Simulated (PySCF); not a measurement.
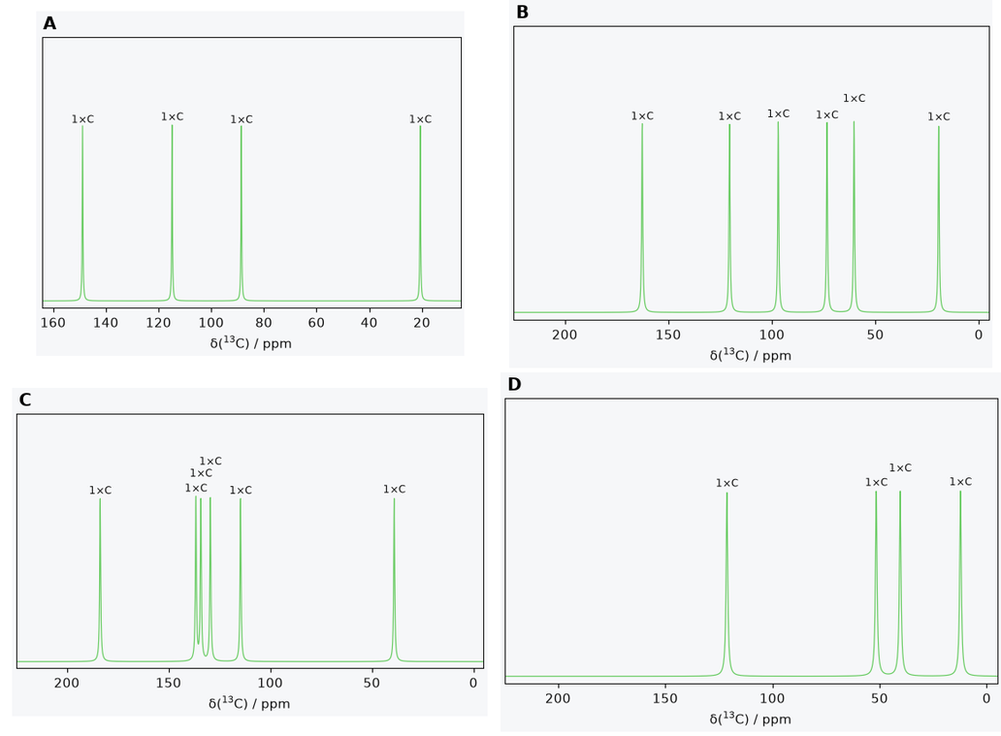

GIAO shifts, PBE0/pcSseg-1, PySCF, at a GFN2-xTB geometry (no frequency check), against TMS for ¹³C computed at the same level. Gas phase, fully decoupled, line heights follow the number of nuclei, widths are arbitrary (no quadrupolar broadening); values of one conformer, averaged over methyl-type rotors and exact or near symmetry; other conformers aren't averaged in.

Question: Assign the panels.
1. C₆H₇NO, SMILES Cn1cccc1C=O
2. C₄H₇F, SMILES C=C(C)CF
3. C₄H₇NO₂Se, SMILES C[C@@H](C#N)[Se](C)(=O)=O
4. C₆H₈O, SMILES C/C=C1C=C/1OC

Answer: A: 2 (148.8 (1 C), 114.8 (1 C), 88.5 (1 C), 20.6 (1 C) ppm)
B: 4 (162.6 (1 C), 120.4 (1 C), 96.9 (1 C), 73.3 (1 C), 60.3 (1 C), 19.4 (1 C) ppm)
C: 1 (183.6 (1 C), 136.5 (1 C), 134.1 (1 C), 129.4 (1 C), 114.6 (1 C), 39.0 (1 C) ppm)
D: 3 (121.2 (1 C), 51.5 (1 C), 40.4 (1 C), 12.2 (1 C) ppm)

Limits of at least one run: relativity, spin-orbit coupling included, is left out, which matters for Se nuclei and their neighbours; the tight-binding geometry is rougher than a DFT one and adds to the error.

Time and hardware: 4 timed runs behind this (PBE0/pcSseg-1 NMR shielding; inputs of 12 to 15 atoms) took 12 to 52 s of wall time each, on one thread of Arm Neoverse V1 or Intel Xeon Platinum 8259CL. The hosts were shared, so the times are rough.
